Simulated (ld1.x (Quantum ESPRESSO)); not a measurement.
**Zirconium: generating and testing a PAW potential**

Task: generate the file, and judge it by its errors in other configurations, its logarithmic derivatives, its ghosts and its cutoff.

Method: ld1.x (Quantum ESPRESSO) 7.5, PBEsol, scalar-relativistic.

**1. The design**

Typed settings, in words:

| Property | Result |
| --- | --- |
| element | zirconium (Zr, Z = 40) |
| type | PAW |
| frozen core | [Ar] 3d10 |
| valence charge | 12 |
| reference configuration | 4s2 4p6 4d2 5s2 5p0 |
| partial waves | 4s (bound): rcut 2.20, rcutus 2.40 bohr; 5s (bound): rcut 2.20, rcutus 2.40 bohr; 4p (bound): rcut 2.25, rcutus 2.40 bohr; 5p (bound, empty): rcut 2.25, rcutus 2.40 bohr; 4d (bound): rcut 1.90, rcutus 2.45 bohr; 4d channel at 0.5 Ry: rcut 1.90, rcutus 2.45 bohr |
| local potential | all-electron potential smoothed inside 2.10 bohr (lloc = -1) |
| core correction | Bessel-smoothed model core, default radius (core density twice the valence density) |
| augmentation charge | PSQ, inside the norm-conserving radii |

**2. Generation**

Contents of Zr.in:

```
 &input
   title='Zr', zed=40., rel=1, dft='PBESOL', iswitch=3,
   config='[Kr] 4d2 5s2 5p0',
   nld=3, rlderiv=2.65, eminld=-6.0, emaxld=5.0, deld=0.02
 /
 &inputp
   pseudotype=3, lpaw=.true., tm=.true., lloc=-1, rcloc=2.10,
   nlcc=.true., new_core_ps=.true.,
   which_augfun='PSQ', rmatch_augfun_nc=.true.,
   file_pseudopw='Zr.UPF', file_wfcaegen='ae.wfc', file_wfcncgen='nc.wfc', file_beta='beta', file_chi='chi', file_wfcusgen='us.wfc'
 /
6
4S  1  0   2.00   0.00  2.20  2.40  0.0
5S  2  0   2.00   0.00  2.20  2.40  0.0
4P  2  1   6.00   0.00  2.25  2.40  0.0
5P  3  1   0.00   0.00  2.25  2.40  0.0
4D  3  2   2.00   0.00  1.90  2.45  0.0
4D  3  2   0.00   0.50  1.90  2.45  0.0
 &test
   configts(1)='4s2 4p6 4d2 5s2 5p0'
 /
```

Command:

```console
ld1.x < Zr.in > Zr.out
```

What the program wrote to Zr.out (without the banner and most projector matrices):

```text
     Program LD1 v.7.5
     --------------------------- All-electron run ----------------------------

     Zr
     scalar relativistic calculation

     atomic number is 40.00
     dft =PBESOL   lsd =0 sic =0 latt =0  beta=0.20 tr2=1.0E-14
     Exchange-correlation= PBESOL
                           (   1   4  10   8   0   0   0)
     mesh =1225 r(mesh) = 100.59681 a.u. xmin = -7.00 dx = 0.01250
     1 Ry =  13.60569312 eV, c = 137.03599908

     n l     nl                  e(Ry)          e(Ha)          e(eV)
     1 0     1S 1( 2.00)     -1309.2595      -654.6298    -17813.3831
     2 0     2S 1( 2.00)      -181.4208       -90.7104     -2468.3563
     2 1     2P 1( 6.00)      -161.8179       -80.9090     -2201.6449
     3 0     3S 1( 2.00)       -29.7112       -14.8556      -404.2418
     3 1     3P 1( 6.00)       -23.3268       -11.6634      -317.3773
     4 0     4S 1( 2.00)        -4.0024        -2.0012       -54.4555
     4 1     4P 1( 6.00)        -2.3835        -1.1917       -32.4290
     3 2     3D 1(10.00)       -12.8400        -6.4200      -174.6977
     4 2     4D 1( 2.00)        -0.2654        -0.1327        -3.6116
     5 0     5S 1( 2.00)        -0.3281        -0.1641        -4.4645
     5 1     5P 1( 0.00)        -0.1068        -0.0534        -1.4534

     final scf error:  9.9E-15 reached in  24 iterations

     Etot =   -7192.968336 Ry,   -3596.484168 Ha,  -97865.319830 eV

     Ekin =    7395.350392 Ry,    3697.675196 Ha,  100618.867970 eV
     Encl =  -17324.166849 Ry,   -8662.083424 Ha, -235707.297756 eV
     Eh   =    2959.479937 Ry,    1479.739969 Ha,   40265.775833 eV
     Exc  =    -223.631817 Ry,    -111.815909 Ha,   -3042.665877 eV

     normalization and overlap integrals

     s(1S/1S) =  1.000000  <r> =   0.0371  <r2> =    0.0019  r(max) =   0.0241
     s(2S/2S) =  1.000000  <r> =   0.1627  <r2> =    0.0312  r(max) =   0.1368
     s(2P/2P) =  1.000000  <r> =   0.1418  <r2> =    0.0246  r(max) =   0.1093
     s(3S/3S) =  1.000000  <r> =   0.4588  <r2> =    0.2414  r(max) =   0.4060
     s(3P/3P) =  1.000000  <r> =   0.4624  <r2> =    0.2492  r(max) =   0.4010
     s(4S/4S) =  1.000000  <r> =   1.2127  <r2> =    1.6688  r(max) =   1.0764
     s(4P/4P) =  1.000000  <r> =   1.3690  <r2> =    2.1534  r(max) =   1.1748
     s(3D/3D) =  1.000000  <r> =   0.4527  <r2> =    0.2479  r(max) =   0.3451
     s(4D/4D) =  1.000000  <r> =   2.2978  <r2> =    6.6186  r(max) =   1.6058
     s(5S/5S) =  1.000000  <r> =   3.7097  <r2> =   15.7075  r(max) =   3.1538
     s(5P/5P) =  1.000000  <r> =   5.1028  <r2> =   30.3280  r(max) =   4.1005

     ------------------------ End of All-electron run ------------------------

     --------------------- Generating PAW atomic setup --------------------

      Generating local potential from pseudized AE potential:
      Matching radius rcloc =   2.1000

      Local pseudo, rcloc= 2.088 Estimated cut-off energy=     5.73 Ry

      Computing core charge for nlcc:

       r > 0.80 : true rho core
      Core charge pseudized with two Bessel functions
      Integrated core pseudo-charge :  14.72
      Wfc-us  4S rcutus= 2.426  Estimated cut-off energy=     9.81 Ry
      Wfc-us  5S rcutus= 2.426  Estimated cut-off energy=    20.10 Ry
      Wfc-us  4P rcutus= 2.426  Estimated cut-off energy=    14.72 Ry
      Wfc-us  5P rcutus= 2.426  Estimated cut-off energy=    27.67 Ry
      Wfc-us  4D rcutus= 2.426  Estimated cut-off energy=    19.48 Ry
      Wfc-us  4D rcutus= 2.426  Estimated cut-off energy=    25.15 Ry

     Required augmentation: PSQ   radius:    2.450000

     Q pseudized with Bessel functions
     Expected ecutrho=     115.3069 due to l1=  2   l2=  2

     Estimated PAW energy = -302.524381 Ryd

     The PAW screened D coefficients
     0.28558     2.64424     0.00000     0.00000     0.00000     0.00000
     2.64424     2.12871     0.00000     0.00000     0.00000     0.00000
     0.00000     0.00000    -1.05153     0.45014     0.00000     0.00000
     0.00000     0.00000     0.45014     0.09133     0.00000     0.00000
     0.00000     0.00000     0.00000     0.00000    -0.22547    -0.13632
     0.00000     0.00000     0.00000     0.00000    -0.13632    -0.07630

     The PAW descreened D coefficients (US)
     2.36544    -0.39813     0.00000     0.00000     0.00000     0.00000
    -0.39813    -1.66652     0.00000     0.00000     0.00000     0.00000
     0.00000     0.00000     3.08977    -0.45237     0.00000     0.00000
     0.00000     0.00000    -0.45237    -1.51570     0.00000     0.00000
     0.00000     0.00000     0.00000     0.00000     0.62598     0.61279
     0.00000     0.00000     0.00000     0.00000     0.61279     0.54296

     ------------------- End of pseudopotential generation -------------------

     [... the all-electron block is printed once more ...]


     Computing logarithmic derivative in   2.66416
     Computing logarithmic derivative in   2.66416
     Computing the partial wave expansion
     R is outside the sphere for l=    0 j= 0.00
     R is outside the sphere for l=    0 j= 0.00
     R is outside the sphere for l=    1 j= 0.00
     R is outside the sphere for l=    1 j= 0.00
     R is outside the sphere for l=    2 j= 0.00
     R is outside the sphere for l=    2 j= 0.00

     ---------------------- Testing the pseudopotential ----------------------

     Zr
     scalar relativistic calculation

     atomic number is 40.00   valence charge is 12.00
     dft = SLA  PW   PSX  PSC   lsd =0 sic =0 latt =0  beta=0.20 tr2=1.0E-14
     mesh =1225 r(mesh) = 100.59681 xmin = -7.00 dx = 0.01250

     n l     nl             e AE (Ry)        e PS (Ry)    De AE-PS (Ry)
     1 0     4S   1( 2.00)       -4.00241       -4.00238       -0.00003
     2 1     4P   1( 6.00)       -2.38349       -2.38346       -0.00003
     3 2     4D   1( 2.00)       -0.26544       -0.26543       -0.00001
     2 0     5S   1( 2.00)       -0.32814       -0.32814       -0.00000
     3 1     5P   1( 0.00)       -0.10682       -0.10682       -0.00000

     eps = 5.6E-16  iter =  6

     Etot =   -7192.968336 Ry,   -3596.484168 Ha,  -97865.319830 eV
     Etotps =  -302.524379 Ry,    -151.262190 Ha,   -4116.053866 eV

     Ekin =     137.210473 Ry,      68.605237 Ha,    1866.843595 eV
     Encl =    -290.003818 Ry,    -145.001909 Ha,   -3945.702949 eV
     Ehrt =      73.900880 Ry,      36.950440 Ha,    1005.472695 eV
     Ecxc =    -223.631915 Ry,    -111.815957 Ha,   -3042.667207 eV
     (Ecc =     -49.771496 Ry,     -24.885748 Ha,    -677.175697 eV)

     ---------------------- End of pseudopotential test ----------------------
```

It took 1.6 s on 1 thread, shared host. (Generation and the later configuration tests together.)

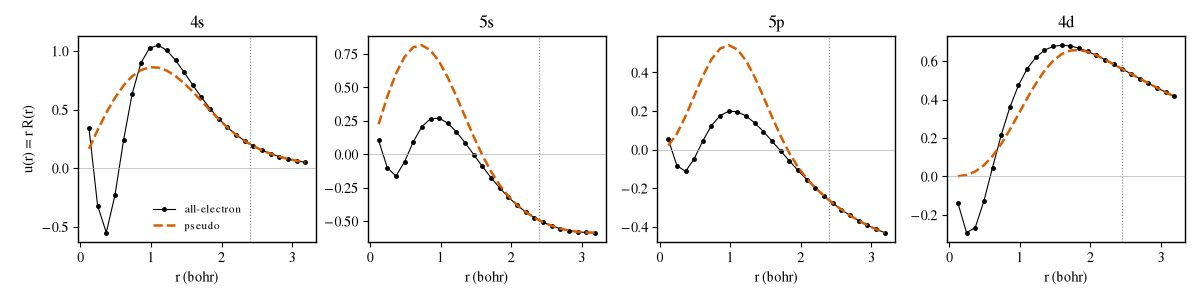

Bound waves of the atom and their pseudo partners (4s, 5s, 5p, 4d), with the matching radii dotted. The curves join 26 sampled radii, too few to resolve the innermost nodes.

**3. Transferability test**

Contents of Zr.test.in:

```
 &input
   title='Zr', zed=40., rel=1, dft='PBESOL', iswitch=2,
   config='[Kr] 4d2 5s2 5p0'
 /
 &test
   file_pseudo='Zr.UPF', nconf=8,
   configts(1)='4s2 4p6 4d2 5s2 5p0',
   configts(2)='4s2 4p6 4d2 5s1 5p0',
   configts(3)='4s2 4p6 4d2 5s0 5p0',
   configts(4)='4s2 4p6 4d1 5s0 5p0',
   configts(5)='4s2 4p6 4d3 5s0 5p0',
   configts(6)='4s2 4p6 4d2 5s0 5p1',
   configts(7)='4s2 4p6 4d1 5s2 5p0',
   configts(8)='4s2 4p5 4d2 5s2 5p0'
 /
```

Command:

```console
ld1.x < Zr.test.in > Zr.test.out
```

Zr.test.out, the pseudopotential blocks:

```text
     ---------------------- Testing the pseudopotential ----------------------

     Zr
     scalar relativistic calculation

     atomic number is 40.00   valence charge is 12.00
     dft =SLA  PW   PSX  PSC   lsd =0 sic =0 latt =0  beta=0.20 tr2=1.0E-14
     mesh =1225 r(mesh) = 100.59681 xmin = -7.00 dx = 0.01250

     n l     nl             e AE (Ry)        e PS (Ry)    De AE-PS (Ry)
     1 0     4S   1( 2.00)       -4.00241       -4.00238       -0.00003
     2 1     4P   1( 6.00)       -2.38349       -2.38346       -0.00003
     3 2     4D   1( 2.00)       -0.26544       -0.26543       -0.00001
     2 0     5S   1( 2.00)       -0.32814       -0.32814       -0.00000
     3 1     5P   1( 0.00)       -0.10682       -0.10682       -0.00000

     eps = 1.3E-16  iter =  6

     Etot =   -7192.968336 Ry,   -3596.484168 Ha,  -97865.319830 eV
     Etotps =  -302.524380 Ry,    -151.262190 Ha,   -4116.053871 eV

     Ekin =     137.210473 Ry,      68.605237 Ha,    1866.843595 eV
     Encl =    -290.003818 Ry,    -145.001909 Ha,   -3945.702955 eV
     Ehrt =      73.900880 Ry,      36.950440 Ha,    1005.472696 eV
     Ecxc =    -223.631915 Ry,    -111.815957 Ha,   -3042.667207 eV
     (Ecc =     -49.771496 Ry,     -24.885748 Ha,    -677.175697 eV)

     ---------------------- End of pseudopotential test ----------------------

     ---------------------- Testing the pseudopotential ----------------------

     Zr
     [...]
     n l     nl             e AE (Ry)        e PS (Ry)    De AE-PS (Ry)
     1 0     4S   1( 2.00)       -4.49426       -4.49313       -0.00113
     2 1     4P   1( 6.00)       -2.87558       -2.87489       -0.00069
     3 2     4D   1( 2.00)       -0.73531       -0.73483       -0.00048
     2 0     5S   1( 1.00)       -0.73321       -0.73326        0.00005
     3 1     5P   1( 0.00)       -0.45904       -0.46031        0.00127

     eps = 2.4E-15  iter = 13

     Etot =   -7192.441299 Ry,   -3596.220650 Ha,  -97858.149121 eV
     Etotps =  -301.997238 Ry,    -150.998619 Ha,   -4108.881742 eV
     dEtot_ae =       0.527037 Ry
     dEtot_ps =       0.527142 Ry,   Delta E=      -0.000104 Ry

     [...]
     ---------------------- End of pseudopotential test ----------------------

     ---------------------- Testing the pseudopotential ----------------------

     Zr
     [...]
     n l     nl             e AE (Ry)        e PS (Ry)    De AE-PS (Ry)
     1 0     4S   1( 2.00)       -5.06608       -5.06402       -0.00206
     2 1     4P   1( 6.00)       -3.44544       -3.44406       -0.00138
     3 2     4D   1( 2.00)       -1.26900       -1.26797       -0.00103
     2 0     5S   1( 0.00)       -1.16888       -1.16877       -0.00012
     3 1     5P   1( 0.00)       -0.84486       -0.85357        0.00871  !

     eps = 4.7E-15  iter = 19

     Etot =   -7191.492496 Ry,   -3595.746248 Ha,  -97845.240004 eV
     Etotps =  -301.048310 Ry,    -150.524155 Ha,   -4095.970916 eV
     dEtot_ae =       1.475840 Ry
     dEtot_ps =       1.476070 Ry,   Delta E=      -0.000230 Ry

     [...]
     ---------------------- End of pseudopotential test ----------------------

     ---------------------- Testing the pseudopotential ----------------------

     Zr
     [...]
     n l     nl             e AE (Ry)        e PS (Ry)    De AE-PS (Ry)
     1 0     4S   1( 2.00)       -5.99017       -6.00726        0.01709  !
     2 1     4P   1( 6.00)       -4.34672       -4.35747        0.01075  !
     3 2     4D   1( 1.00)       -2.06937       -2.08220        0.01282  !
     2 0     5S   1( 0.00)       -1.77036       -1.77130        0.00094
     3 1     5P   1( 0.00)       -1.37819       -1.43550        0.05731  !

     eps = 8.2E-15  iter = 13

     Etot =   -7189.832526 Ry,   -3594.916263 Ha,  -97822.654958 eV
     Etotps =  -299.383658 Ry,    -149.691829 Ha,   -4073.322179 eV
     dEtot_ae =       3.135810 Ry
     dEtot_ps =       3.140721 Ry,   Delta E=      -0.004911 Ry

     [...]
     ---------------------- End of pseudopotential test ----------------------

     ---------------------- Testing the pseudopotential ----------------------

     Zr
     [...]
     n l     nl             e AE (Ry)        e PS (Ry)    De AE-PS (Ry)
     1 0     4S   1( 2.00)       -4.29208       -4.28519       -0.00689  !
     2 1     4P   1( 6.00)       -2.68533       -2.68171       -0.00362
     3 2     4D   1( 3.00)       -0.59860       -0.59571       -0.00289
     2 0     5S   1( 0.00)       -0.65379       -0.65532        0.00153
     3 1     5P   1( 0.00)       -0.40065       -0.40025       -0.00040

     eps = 3.7E-15  iter = 18

     Etot =   -7192.413667 Ry,   -3596.206834 Ha,  -97857.773173 eV
     Etotps =  -301.966711 Ry,    -150.983355 Ha,   -4108.466402 eV
     dEtot_ae =       0.554669 Ry
     dEtot_ps =       0.557669 Ry,   Delta E=      -0.003000 Ry

     [...]
     ---------------------- End of pseudopotential test ----------------------

     ---------------------- Testing the pseudopotential ----------------------

     Zr
     [...]
     n l     nl             e AE (Ry)        e PS (Ry)    De AE-PS (Ry)
     1 0     4S   1( 2.00)       -4.58074       -4.55735       -0.02339  !
     2 1     4P   1( 6.00)       -2.96083       -2.93952       -0.02131  !
     3 2     4D   1( 2.00)       -0.80593       -0.79402       -0.01191  !
     2 0     5S   1( 0.00)       -0.78060       -0.77558       -0.00502  !
     3 1     5P   1( 1.00)       -0.50431       -0.50410       -0.00021

     eps = 4.6E-15  iter = 17

     Etot =   -7192.166014 Ry,   -3596.083007 Ha,  -97854.403676 eV
     Etotps =  -301.724856 Ry,    -150.862428 Ha,   -4105.175803 eV
     dEtot_ae =       0.802323 Ry
     dEtot_ps =       0.799523 Ry,   Delta E=       0.002799 Ry

     [...]
     ---------------------- End of pseudopotential test ----------------------
```

2 tests gave no usable energy difference (4s2 4p6 4d1 5s2 5p0; 4s2 4p5 4d2 5s2 5p0); the test run stopped with "negative rho".

Energies count from the reference configuration 4s2 4p6 4d2 5s2 5p0; the error is all-electron less pseudo.

| valence configuration | charge | ΔE all-electron (eV) | error AE − PS (meV) |
| --- | --- | --- | --- |
| 4s2 4p6 4d2 5s1 5p0 | +1 | 7.171 | -1.4 |
| 4s2 4p6 4d2 5s0 5p0 | +2 | 20.080 | -3.1 |
| 4s2 4p6 4d1 5s0 5p0 | +3 | 42.665 | -67 |
| 4s2 4p6 4d3 5s0 5p0 | +1 | 7.547 | -41 |
| 4s2 4p6 4d2 5s0 5p1 | +1 | 10.916 | +38 |

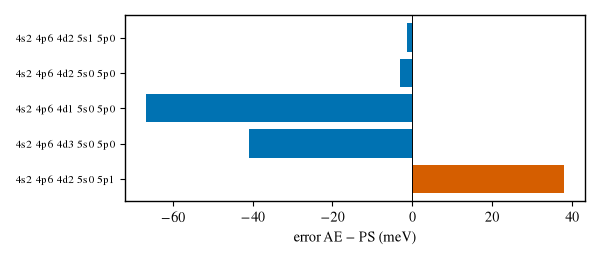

Error of the potential in each test configuration.

**4. Scattering by logarithmic derivatives**

Taken from the files of the generation run. The phase is arctan(r·u′/u) with u = r·R, unwrapped, with energies in Ry. A pole is an energy at which the radial function vanishes at the test radius. The pseudo phase is shifted by a multiple of π to meet the all-electron one at the reference energy. Levels narrower than the energy grid can be missing from the poles. Left out: p, where the overlap operator is not positive , so their phases aren't trusted. The last column is the largest difference on the grid between −1 and +1 Ry.

| channel | radius (bohr) | reference (Ry) | poles AE | poles PS | window around the reference with phases within 0.05 rad (Ry) | largest difference near zero (rad) |
| --- | --- | --- | --- | --- | --- | --- |
| s | 2.66 | -0.33 | -3.94, 2.99 | -3.94, 3.14 | the whole range | 0.005 |
| d | 2.66 | -0.27 | 0.42 | 0.42 | the whole range | 0.000 |

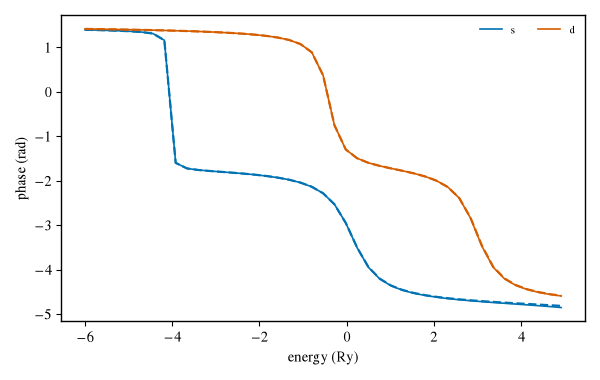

Phases by channel: all-electron solid, pseudo dashed.

**5. Plane-wave convergence, by spherical Bessel functions**

This step uses the generator's waves and projectors in a separate script. Basis: spherical Bessel functions vanishing at 20 bohr, q² up to the cutoff; potential fixed at the reference.

No cutoffs are read. The overlap operator is not positive in p (lowest eigenvalue -4.229), so the test is not defined there. The ghost test is not conclusive.

**6. What came out**

| quantity | value |
| --- | --- |
| cutoffs | not determined |
| bound ghosts | not determined |
| largest test error (AE − PS) | -67 meV, for 4s2 4p6 4d1 5s0 5p0 (2 tests unsolved) |
| largest phase difference near zero energy, channels read | 0.005 rad |
| lowest eigenvalue of the overlap (Bessel basis) | -4.229 (p) |
| density cutoff estimated by the generator | 115 Ry |

**Reading.** The overlap operator is not positive definite in p, so a plane-wave run would break down once the basis is large enough. By total energies transferability is fair where solved: the largest error is 67 meV on 42.7 eV, for 4s2 4p6 4d1 5s0 5p0. The test run broke off, so later configurations gave nothing; the verdict rests on few tests. No cutoffs are read. Ghosts could not be judged. Near zero energy the phases of the channels with partial waves that could be evaluated agree within 0.005 rad. All of this concerns the isolated atom, not yet a solid.
